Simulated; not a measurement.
**Geometry relaxation of C3H9ClSn (charge +1)**

System: C3H9ClSn, charge +1, multiplicity 2.
Method: HF/STO-3G, UHF.

The geometry was optimised with HF/STO-3G. Figures and captions count atoms from 1; the log counts them from 0 in places.

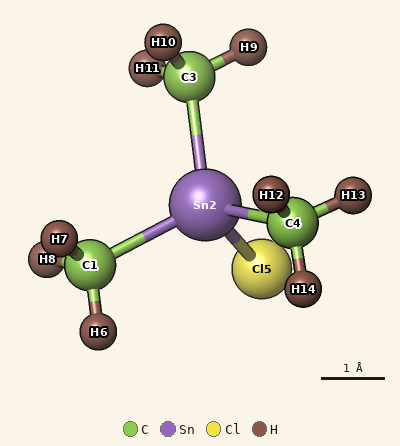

The input geometry (ball-and-stick view, seen at a tilt; atoms are numbered from 1 in the order of the input). Sticks mark near contacts. Bond lengths as drawn: Cl–Sn 2.33 Å, C–H 1.08 Å and C–Sn 2.10 Å.

**Results in brief**

```tsv
quantity	value
outcome	converged
total energy	−6535.201823 hartree
basis functions	60
largest force	0.005 eV/Å
⟨S²⟩	0.751
SCF solution under orbital rotations	stable
hardware	1 thread of Intel Xeon @ 2.90GHz (Ice Lake), 16 GiB of memory available, shared host
wall time	66 s
peak memory	0.27 GiB
```

**The input**
```yaml
basis:
  gaussian: {orbitals: STO-3G}
crystal:
  periodic: [false, false, false]
  atoms:
    - {symbol: C, position_ang: [-1.854218, 0.805931, -0.087117]}
    - {symbol: Sn, position_ang: [0.122552, 0.148333, -0.376419]}
    - {symbol: C, position_ang: [1.444992, 0.955409, 1.046100]}
    - {symbol: C, position_ang: [0.255055, -1.947921, -0.485578]}
    - {symbol: Cl, position_ang: [0.798183, 0.966081, -2.451519]}
    - {symbol: H, position_ang: [-2.518789, 0.433141, -0.854698]}
    - {symbol: H, position_ang: [-2.245592, 0.470708, 0.864517]}
    - {symbol: H, position_ang: [-1.925158, 1.885113, -0.099070]}
    - {symbol: H, position_ang: [2.468691, 0.663037, 0.855388]}
    - {symbol: H, position_ang: [1.198886, 0.622724, 2.046058]}
    - {symbol: H, position_ang: [1.417199, 2.036606, 1.053587]}
    - {symbol: H, position_ang: [-0.037408, -2.410270, 0.448154]}
    - {symbol: H, position_ang: [1.262289, -2.276723, -0.702787]}
    - {symbol: H, position_ang: [-0.386691, -2.352158, -1.256656]}
total_charge: 1
magnetization: {spin_polarized: true, initial_magnetization: 1}
hamiltonian: {xc: hf}
relax: {}
```

Launched with:
```bash
dft run run.yaml --threads 1 --pin off --max-ram 3480MiB --events-out events.jsonl --progress --plain --runs-dir runs
```

**Output**
```
The last accepted step is kept in runs//last_step.txt (removed where the run ends without a failure and the disk answers)
Functional definition: HF
  name "HF"
  exchange = exact_x
  correlation = 0
856 factors; integrals over basis functions are off by at most 1.3e-5 eV
mean field evaluation 1: about -177828.7252 eV, gradient 1.3e1 eV
mean field evaluation 2: about -177828.8168 eV, gradient 1.3e1 eV
mean field evaluation 4: about -177830.7973 eV, gradient 1.5e0 eV
mean field evaluation 8: about -177830.8688 eV, gradient 2.5e-1 eV
mean field evaluation 16: about -177830.8924 eV, gradient 2.5e-2 eV
mean field evaluation 32: about -177831.0998 eV, gradient 4.4e-5 eV
mean field evaluation 64: about -177831.0996 eV, gradient 5.6e-3 eV
mean field evaluation 96: about -177831.0996 eV, gradient 7.6e-3 eV
mean field evaluation 128: about -177830.6085 eV, gradient 1.5e0 eV
mean field evaluation 160: about -177828.4142 eV, gradient 1.1e1 eV
mean field evaluation 192: about -177831.0995 eV, gradient 2.6e-2 eV
mean field evaluation 224: about -177831.0996 eV, gradient 3.7e-2 eV
mean field evaluation 256: about -177830.7808 eV, gradient 9.8e-1 eV
mean field evaluation 288: about -177829.9532 eV, gradient 3.1e-1 eV
mean field evaluation 320: about -177830.7909 eV, gradient 1.4e0 eV
mean field -177831.09980977 eV, -6535.1723797602 hartree, gradient 3.3e-10 eV, S^2 0.754643; 3 other end points of the search recorded, 0 dependent functions left out
the calculation of the forces begins
reference -177831.09980977 eV, -6535.1723797602 hartree; 47, 46 occupied and 13, 14 virtual orbitals, 856 factors
relax step   1: F+E_penalty+E_count = -177831.09980977 eV  Δ(F+E_penalty+E_count) = +0.000e0 eV  max|allowed force component| = 4.300e0 eV/Å  Δτ_max = 0.0000 Å  (625 SCF iters, accepted)
these checks for a lower state are left out or cut short: starts, cluster_reference, orbital_swaps, neighbouring_geometries, increment
856 factors; integrals over basis functions are off by at most 1.2e-5 eV
mean field -177831.68203211 eV, -6535.1937760366 hartree, gradient 4.7e-10 eV, S^2 0.751044; 0 other end points of the search recorded, 0 dependent functions left out
the calculation of the forces begins
reference -177831.68203211 eV, -6535.1937760366 hartree; 47, 46 occupied and 13, 14 virtual orbitals, 856 factors
relax step   2: F+E_penalty+E_count = -177831.68203211 eV  Δ(F+E_penalty+E_count) = -5.822e-1 eV  max|allowed force component| = 7.628e-1 eV/Å  Δτ_max = 0.1945 Å  (97 SCF iters, accepted)
these checks for a lower state are left out or cut short: starts, cluster_reference, orbital_swaps, neighbouring_geometries, increment
856 factors; integrals over basis functions are off by at most 1.3e-5 eV
mean field evaluation 352: about -177831.8571 eV, gradient 4.7e-6 eV
mean field -177831.85707510 eV, -6535.2002087479 hartree, gradient 8.2e-10 eV, S^2 0.750873; 0 other end points of the search recorded, 0 dependent functions left out
the calculation of the forces begins
reference -177831.85707510 eV, -6535.2002087479 hartree; 47, 46 occupied and 13, 14 virtual orbitals, 856 factors
relax step   3: F+E_penalty+E_count = -177831.85707510 eV  Δ(F+E_penalty+E_count) = -1.750e-1 eV  max|allowed force component| = 6.519e-1 eV/Å  Δτ_max = 0.1784 Å  (103 SCF iters, accepted)
these checks for a lower state are left out or cut short: starts, cluster_reference, orbital_swaps, neighbouring_geometries, increment
856 factors; integrals over basis functions are off by at most 1.8e-5 eV
mean field -177831.89092413 eV, -6535.2014526769 hartree, gradient 2.1e-9 eV, S^2 0.750825; 0 other end points of the search recorded, 0 dependent functions left out
the calculation of the forces begins
reference -177831.89092413 eV, -6535.2014526769 hartree; 47, 46 occupied and 13, 14 virtual orbitals, 856 factors
relax step   4: F+E_penalty+E_count = -177831.89092413 eV  Δ(F+E_penalty+E_count) = -3.385e-2 eV  max|allowed force component| = 4.528e-1 eV/Å  Δτ_max = 0.0975 Å  (95 SCF iters, accepted)
these checks for a lower state are left out or cut short: starts, cluster_reference, orbital_swaps, neighbouring_geometries, increment
856 factors; integrals over basis functions are off by at most 1.9e-5 eV
mean field evaluation 384: about -177831.9007 eV, gradient 1.5e-9 eV
mean field -177831.90070212 eV, -6535.2018120112 hartree, gradient 1.5e-9 eV, S^2 0.750814; 0 other end points of the search recorded, 0 dependent functions left out
the calculation of the forces begins
reference -177831.90070212 eV, -6535.2018120112 hartree; 47, 46 occupied and 13, 14 virtual orbitals, 856 factors
relax step   5: F+E_penalty+E_count = -177831.90070212 eV  Δ(F+E_penalty+E_count) = -9.778e-3 eV  max|allowed force component| = 6.646e-2 eV/Å  Δτ_max = 0.0238 Å  (93 SCF iters, accepted)
these checks for a lower state are left out or cut short: starts, cluster_reference, orbital_swaps, neighbouring_geometries, increment
856 factors; integrals over basis functions are off by at most 1.9e-5 eV
mean field -177831.90098196 eV, -6535.2018222954 hartree, gradient 1.4e-9 eV, S^2 0.750811; 0 other end points of the search recorded, 0 dependent functions left out
the calculation of the forces begins
reference -177831.90098196 eV, -6535.2018222954 hartree; 47, 46 occupied and 13, 14 virtual orbitals, 856 factors
relax step   6: F+E_penalty+E_count = -177831.90098196 eV  Δ(F+E_penalty+E_count) = -2.798e-4 eV  max|allowed force component| = 1.319e-2 eV/Å  Δτ_max = 0.0058 Å  (97 SCF iters, accepted)
these checks for a lower state are left out or cut short: starts, cluster_reference, orbital_swaps, neighbouring_geometries, increment
856 factors; integrals over basis functions are off by at most 1.9e-5 eV
mean field -177831.90100982 eV, -6535.2018233191 hartree, gradient 1.4e-9 eV, S^2 0.750811; 0 other end points of the search recorded, 0 dependent functions left out
the calculation of the forces begins
reference -177831.90100982 eV, -6535.2018233191 hartree; 47, 46 occupied and 13, 14 virtual orbitals, 856 factors
relax step   7: F+E_penalty+E_count = -177831.90100982 eV  Δ(F+E_penalty+E_count) = -2.786e-5 eV  max|allowed force component| = 4.039e-3 eV/Å  Δτ_max = 0.0031 Å  (98 SCF iters, accepted)
856 factors; integrals over basis functions are off by at most 1.9e-5 eV
mean field evaluation 416: about -177831.9008 eV, gradient 1.6e-1 eV
mean field evaluation 448: about -177831.8972 eV, gradient 5.1e-4 eV
mean field evaluation 480: about -177831.8931 eV, gradient 6.2e-1 eV
mean field evaluation 512: about -177831.8282 eV, gradient 1.6e0 eV
mean field evaluation 544: about -177831.8980 eV, gradient 4.0e-3 eV
mean field evaluation 576: about -177831.8971 eV, gradient 1.7e-2 eV
```

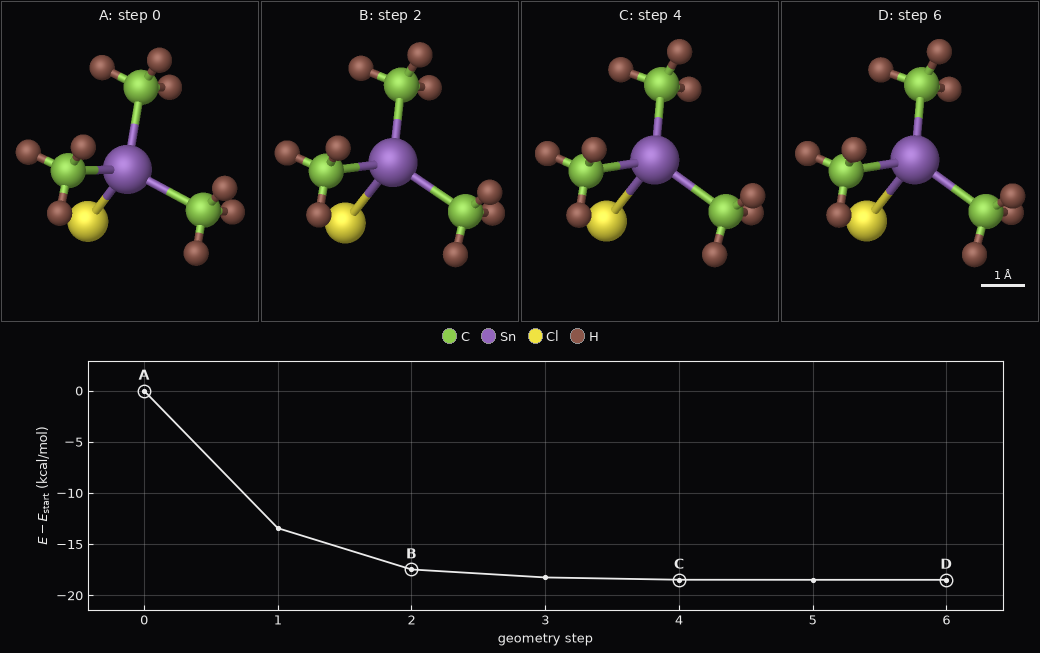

Frames of the relaxation (ball-and-stick view, seen at a tilt) above the curves, on which the letters mark them (the first geometry is step 0 here and step 1 in the log).

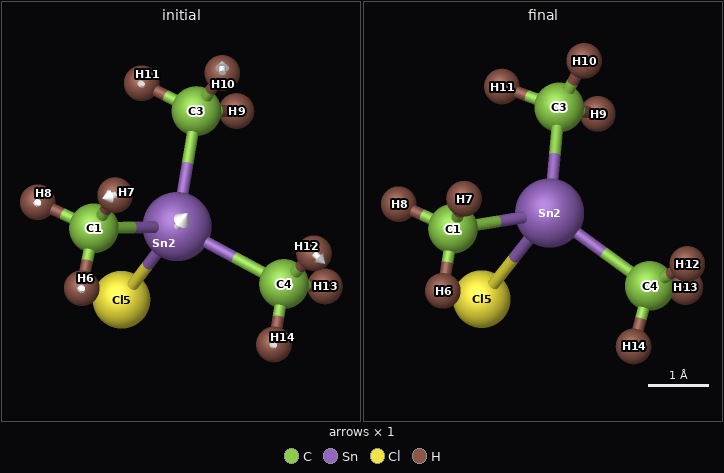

Before (left) and after (right) the relaxation, at one scale (ball-and-stick view, seen at a tilt). The white arrows give the displacements, at true length. The largest move after the best rigid fit is that of Sn2, 0.43 Å. By element the largest moves are Sn 0.43 Å, H 0.26 Å, C 0.07 Å, Cl 0.06 Å. Among the contacts that change: Sn2–Cl5 2.330 → 2.727 Å, C1–Sn2 2.103 → 2.092 Å. Among the angles that change: C1–Sn2–Cl5 106.6° → 93.6°, C3–Sn2–Cl5 106.6° → 95.7°, C1–Sn2–C3 112.2° → 119.2°. After 6 geometry steps the energy has fallen by 18.5 kcal/mol. The largest force component goes from 4.3 to 0.004 eV/Å. (Atoms are counted from 1 in the order of the input.)

```
mean field -177831.90100982 eV, -6535.2018233191 hartree, gradient 1.7e-9 eV, S^2 0.750811; 6 other end points of the search recorded, 0 dependent functions left out
the calculation of the forces begins
reference -177831.90100982 eV, -6535.2018233191 hartree; 47, 46 occupied and 13, 14 virtual orbitals, 856 factors
Total energy: -177831.90100982 eV, -6535.2018233191 hartree
Atom 0 at    -1.913054     0.830682    -0.088367 Å, force     0.000881    -0.000191    -0.000547 eV/Å
Atom 1 at     0.002082    -0.004835     0.007154 Å, force    -0.001757     0.001777    -0.001260 eV/Å
Atom 2 at     1.494146     0.981652     1.089980 Å, force     0.001752    -0.002112    -0.001818 eV/Å
Atom 3 at     0.264398    -2.018404    -0.491394 Å, force     0.002981     0.001054    -0.000116 eV/Å
Atom 4 at     0.740163     0.977412    -2.426897 Å, force    -0.000125     0.000212    -0.000612 eV/Å
Atom 5 at    -2.479533     0.449723    -0.928053 Å, force    -0.000726     0.001385    -0.001561 eV/Å
Atom 6 at    -2.469895     0.589243     0.809028 Å, force    -0.001855    -0.001466     0.004039 eV/Å
Atom 7 at    -1.880621     1.909764    -0.163535 Å, force    -0.000692     0.000943    -0.001676 eV/Å
Atom 8 at     2.485541     0.665817     0.792681 Å, force     0.001501     0.001512     0.000801 eV/Å
Atom 9 at     1.392885     0.766392     2.147016 Å, force    -0.000630    -0.000617     0.003665 eV/Å
Atom 10 at     1.433831     2.055901     0.974128 Å, force    -0.000528    -0.000400    -0.001956 eV/Å
Atom 11 at    -0.003221    -2.649064     0.347997 Å, force    -0.001265    -0.002058     0.002752 eV/Å
Atom 12 at     1.292563    -2.241766    -0.744373 Å, force     0.000025    -0.001886    -0.000942 eV/Å
Atom 13 at    -0.359293    -2.312504    -1.325404 Å, force     0.000439     0.001846    -0.000769 eV/Å
Dipole moment:    -0.000457    -0.001294     0.002939 e Å
```

**Trajectory as extended XYZ (Å, eV, eV/Å), 7 frames, from step=1 to step=7**
```
14
Properties=species:S:1:pos:R:3:forces:R:3 step=1 energy=-177831.09981
C    -1.8542    0.8059   -0.0871   -0.4207   0.5613  -0.7324
Sn    0.1226    0.1483   -0.3764   -1.0371  -1.8574   4.2996
C     1.4450    0.9554    1.0461    0.4129   0.4972  -0.4631
C     0.2551   -1.9479   -0.4856    0.1734  -0.0746  -0.7663
Cl    0.7982    0.9661   -2.4515    0.7698   1.0593  -2.6008
H    -2.5188    0.4331   -0.8547   -0.0419  -0.0823  -0.0485
H    -2.2456    0.4707    0.8645    0.3280  -0.1960   0.1198
H    -1.9252    1.8851   -0.0991    0.0254   0.0915   0.0428
H     2.4687    0.6630    0.8554    0.0503  -0.0419   0.0264
H     1.1989    0.6227    2.0461   -0.2227  -0.1613  -0.0903
H     1.4172    2.0366    1.0536    0.0049   0.0564   0.0593
H    -0.0374   -2.4103    0.4482   -0.0505   0.2510   0.1269
H     1.2623   -2.2767   -0.7028    0.0525  -0.0357   0.0315
H    -0.3867   -2.3522   -1.2567   -0.0443  -0.0676  -0.0049
14
Properties=species:S:1:pos:R:3:forces:R:3 step=2 energy=-177831.68203
C    -1.8856    0.8342   -0.1160    0.5579  -0.3995   0.3108
Sn    0.0790    0.0737   -0.2021   -0.4580   0.0549   0.2819
C     1.4798    0.9875    1.0483   -0.2542  -0.3642   0.0415
C     0.2630   -1.9816   -0.5178   -0.0050   0.2406   0.3612
Cl    0.7969    0.9860   -2.4873    0.2181   0.3138  -0.7628
H    -2.5485    0.4396   -0.8738    0.0237   0.0012  -0.0116
H    -2.2187    0.4668    0.8513   -0.4584   0.2667  -0.1511
H    -1.9463    1.9138   -0.1066    0.0278  -0.0040  -0.0150
H     2.4980    0.6752    0.8626    0.0095   0.0093   0.0054
H     1.1949    0.6246    2.0303    0.3607   0.2561   0.2027
H     1.4392    2.0671    1.0662   -0.0581   0.0183  -0.0585
H    -0.0367   -2.3977    0.4383    0.0697  -0.4498  -0.1673
H     1.2757   -2.3037   -0.7160    0.0033  -0.0089  -0.0056
H    -0.3907   -2.3855   -1.2774   -0.0369   0.0656  -0.0316
14
Properties=species:S:1:pos:R:3:forces:R:3 step=3 energy=-177831.85708
C    -1.9041    0.8307   -0.0953    0.0502  -0.2422   0.4213
Sn    0.0448    0.0354   -0.1028   -0.2556  -0.0367   0.2821
C     1.4892    0.9827    1.0792   -0.1091  -0.1417   0.2846
C     0.2634   -2.0078   -0.4979   -0.0867  -0.0968   0.3071
Cl    0.7751    1.0069   -2.5088    0.0111   0.0179  -0.0424
H    -2.5051    0.4428   -0.9106    0.0007   0.0790   0.1193
H    -2.3837    0.5347    0.8490    0.2001   0.2604  -0.6519
H    -1.9018    1.9142   -0.1436   -0.0807  -0.1188   0.0193
H     2.4980    0.6790    0.8270   -0.0451   0.0334   0.0369
H     1.3097    0.6963    2.1209    0.1672   0.2188  -0.4447
H     1.4288    2.0630    1.0167    0.0252  -0.0842   0.0510
H    -0.0174   -2.5559    0.4075    0.1344   0.1429  -0.4780
H     1.2841   -2.2785   -0.7393   -0.0624  -0.0137   0.0134
H    -0.3810   -2.3434   -1.3020    0.0509  -0.0181   0.0819
14
Properties=species:S:1:pos:R:3:forces:R:3 step=4 energy=-177831.89092
C    -1.9141    0.8347   -0.0953   -0.1085  -0.1570   0.3832
Sn    0.0118    0.0037   -0.0167   -0.0367   0.0132   0.0068
C     1.4973    0.9846    1.0877   -0.0794  -0.0973   0.3340
C     0.2659   -2.0195   -0.4962   -0.1042  -0.1628   0.2978
Cl    0.7455    0.9835   -2.4411    0.0099   0.0119  -0.0307
H    -2.4899    0.4505   -0.9296    0.0297   0.0350   0.0735
H    -2.4532    0.5767    0.8221    0.1949   0.1581  -0.4528
H    -1.8884    1.9162   -0.1643   -0.0204  -0.0838   0.0131
H     2.4955    0.6769    0.8002   -0.0591   0.0039   0.0101
H     1.3760    0.7442    2.1469    0.0865   0.1327  -0.3848
H     1.4332    2.0619    0.9893   -0.0009  -0.0710   0.0211
H    -0.0022   -2.6308    0.3690    0.1044   0.1791  -0.3565
H     1.2914   -2.2567   -0.7525   -0.0493   0.0243   0.0219
H    -0.3686   -2.3258   -1.3196    0.0330   0.0136   0.0634
14
Properties=species:S:1:pos:R:3:forces:R:3 step=5 energy=-177831.90070
C    -1.9134    0.8320   -0.0907    0.0144  -0.0363   0.0543
Sn    0.0043   -0.0032    0.0022   -0.0302   0.0029   0.0208
C     1.4945    0.9826    1.0909   -0.0083  -0.0332   0.0432
C     0.2639   -2.0196   -0.4918   -0.0017  -0.0152   0.0520
Cl    0.7413    0.9793   -2.4304    0.0013  -0.0001  -0.0012
H    -2.4811    0.4494   -0.9289   -0.0008   0.0139   0.0016
H    -2.4672    0.5886    0.8097    0.0238   0.0159  -0.0486
H    -1.8814    1.9113   -0.1647   -0.0085  -0.0053  -0.0085
H     2.4865    0.6691    0.7921   -0.0070   0.0126   0.0082
H     1.3928    0.7610    2.1482    0.0056   0.0130  -0.0665
H     1.4320    2.0574    0.9807    0.0018  -0.0075  -0.0043
H     0.0003   -2.6479    0.3526    0.0167   0.0406  -0.0520
H     1.2915   -2.2429   -0.7484   -0.0144  -0.0066  -0.0017
H    -0.3640   -2.3170   -1.3216    0.0074   0.0052   0.0026
14
Properties=species:S:1:pos:R:3:forces:R:3 step=6 energy=-177831.90098
C    -1.9135    0.8312   -0.0891    0.0088  -0.0056   0.0044
Sn    0.0017   -0.0045    0.0068    0.0132  -0.0051  -0.0018
C     1.4945    0.9808    1.0899   -0.0087   0.0031   0.0027
C     0.2652   -2.0182   -0.4910   -0.0090   0.0014   0.0020
Cl    0.7401    0.9776   -2.4269    0.0001   0.0006  -0.0015
H    -2.4799    0.4497   -0.9286   -0.0018   0.0041  -0.0041
H    -2.4702    0.5900    0.8084   -0.0038  -0.0017   0.0062
H    -1.8806    1.9102   -0.1643   -0.0031   0.0029  -0.0048
H     2.4866    0.6671    0.7923   -0.0047  -0.0004  -0.0036
H     1.3934    0.7637    2.1466    0.0014   0.0015   0.0020
H     1.4319    2.0550    0.9757    0.0066   0.0019   0.0016
H    -0.0008   -2.6480    0.3496   -0.0003  -0.0028  -0.0005
H     1.2926   -2.2424   -0.7463   -0.0023   0.0051  -0.0004
H    -0.3610   -2.3123   -1.3231    0.0036  -0.0051  -0.0022
14
Properties=species:S:1:pos:R:3:forces:R:3 step=7 energy=-177831.90101
C    -1.9131    0.8307   -0.0884    0.0009  -0.0002  -0.0005
Sn    0.0021   -0.0048    0.0072   -0.0018   0.0018  -0.0013
C     1.4941    0.9817    1.0900    0.0018  -0.0021  -0.0018
C     0.2644   -2.0184   -0.4914    0.0030   0.0011  -0.0001
Cl    0.7402    0.9774   -2.4269   -0.0001   0.0002  -0.0006
H    -2.4795    0.4497   -0.9281   -0.0007   0.0014  -0.0016
H    -2.4699    0.5892    0.8090   -0.0019  -0.0015   0.0040
H    -1.8806    1.9098   -0.1635   -0.0007   0.0009  -0.0017
H     2.4855    0.6658    0.7927    0.0015   0.0015   0.0008
H     1.3929    0.7664    2.1470   -0.0006  -0.0006   0.0037
H     1.4338    2.0559    0.9741   -0.0005  -0.0004  -0.0020
H    -0.0032   -2.6491    0.3480   -0.0013  -0.0021   0.0028
H     1.2926   -2.2418   -0.7444    0.0000  -0.0019  -0.0009
H    -0.3593   -2.3125   -1.3254    0.0004   0.0018  -0.0008
```

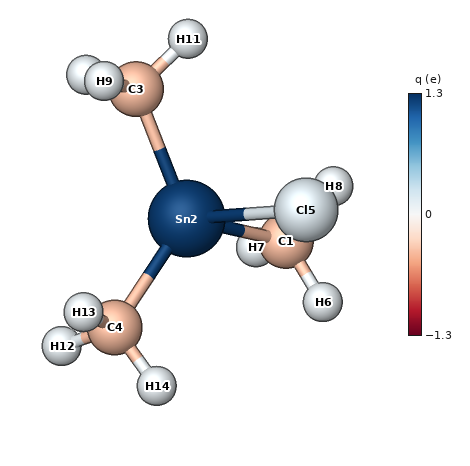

Mulliken charges, as the colour of each atom (ball-and-stick view, seen at a tilt; atoms are numbered from 1 in the order of the input; Mulliken charges depend strongly on the basis). By element: C −0.40, Sn +1.23, Cl +0.15 and H +0.09 e.
